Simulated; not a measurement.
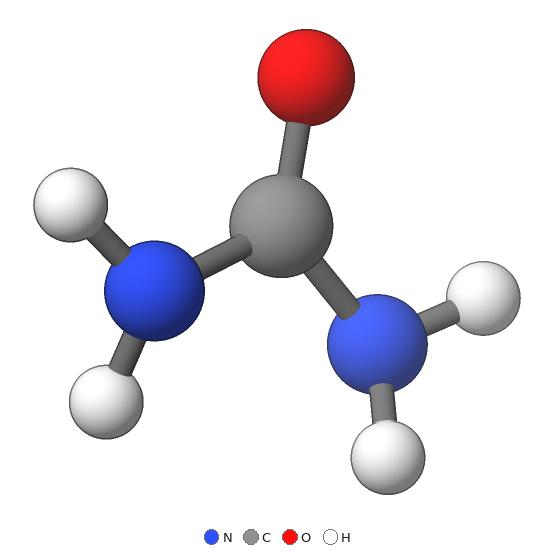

The picture shows a molecular structure as a ball-and-stick model. Every bond is drawn as one stick, whatever its order.

Computed geometry: PBE0-D4/def2-TZVP optimisation.

What is the molecular formula?

Answer. CH₄N₂O, 8 atoms: 1 carbon, 4 hydrogen, 2 nitrogen and 1 oxygen.

How many sets of symmetry-equivalent atoms are there?

Answer. 5: 2 N, 1 C, 1 O, 2 H, 2 H.

Describe its rings.

Answer. It has no ring.

Write the SMILES.

Answer. NC(N)=O

More results for the same structure follow; atom numbers are the same in all pictures, views and colours differ.

## Electronic properties

Method: RKS ωB97M-V/def2-TZVPP.

Estimate the HOMO energy (Kohn–Sham orbital).

Answer. −9.94 eV.

What is the HOMO–LUMO gap?

Answer. 11.99 eV.

Estimate the dipole moment.

Answer. 3.82 D.

Estimate the vertical ionisation energy.

Answer. 10.06 eV.

## Charges

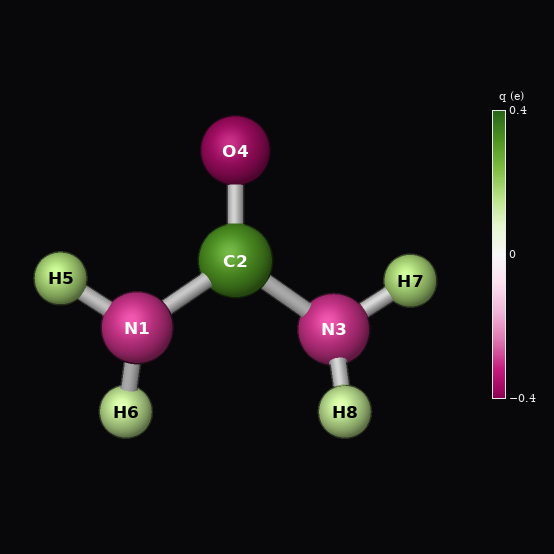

Atoms are coloured by their Mulliken charges. Level of theory: RKS B3LYP-D4/def2-TZVPP.

Which atom carries the highest charge (most positive or least negative)?

Answer. C2 (0.32 e).

And the lowest?

Answer. O4 (−0.37 e).

Give the Mulliken charges atom by atom.

| atom | value (e) |
| --- | --- |
| N1 | −0.30 |
| C2 | 0.32 |
| N3 | −0.30 |
| O4 | −0.37 |
| H5 | 0.18 |
| H6 | 0.15 |
| H7 | 0.18 |
| H8 | 0.15 |

## Thermal motion

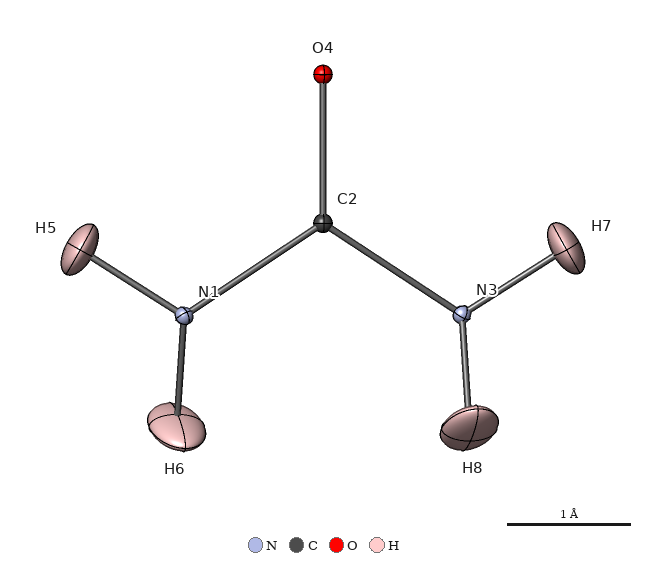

Displacement ellipsoids at the 50 % level, from the internal vibrations of the free molecule (harmonic, no overall translation or rotation; no half-axis is drawn under 0.075 Å). Vibrations computed with RKS PBE0-D4/def2-TZVP. Temperature: 600 K.

Which atom has the largest mean-square displacement?

Answer. H6, H8, with U_eq = 0.0341 Å².

Does H8 move more along its bond or across it?

Answer. Across it: the root-mean-square amplitude is 0.073 Å along the bond and up to 0.274 Å across, since bending and torsion are softer than stretching.

List U_eq and the three principal root-mean-square amplitudes for each kind of atom.

| atom | U_eq (Å²) | rms amplitudes (Å) |
| --- | --- | --- |
| N1, N3 | 0.0012 | 0.027, 0.037, 0.039 |
| C2 | 0.0014 | 0.033, 0.034, 0.045 |
| O4 | 0.00091 | 0.018, 0.033, 0.036 |
| H5, H7 | 0.0259 | 0.074, 0.148, 0.224 |
| H6, H8 | 0.0341 | 0.072, 0.148, 0.274 |

Mulliken values depend strongly on the basis set and can even reverse the polarity of a bond.

Wall times with 8 atoms in the input: B3LYP-D4/def2-TZVPP single point, 1.6 s; wB97M-V/def2-TZVPP single point, 4.7 s; PBE0-D4/def2-TZVP relaxation, 11 s; wB97M-V/def2-TZVPP, 22 s; PBE0-D4/def2-TZVP vibrational analysis, 42 s. They ran on 4 threads of Arm Neoverse V1. Launch command: `dft run in.yaml --threads 4 --pin off --events-out ev --progress --plain --max-ram 10444MiB`. Each time covers all that its run computed. The hosts were shared, so the times are rough. The program was a development build.
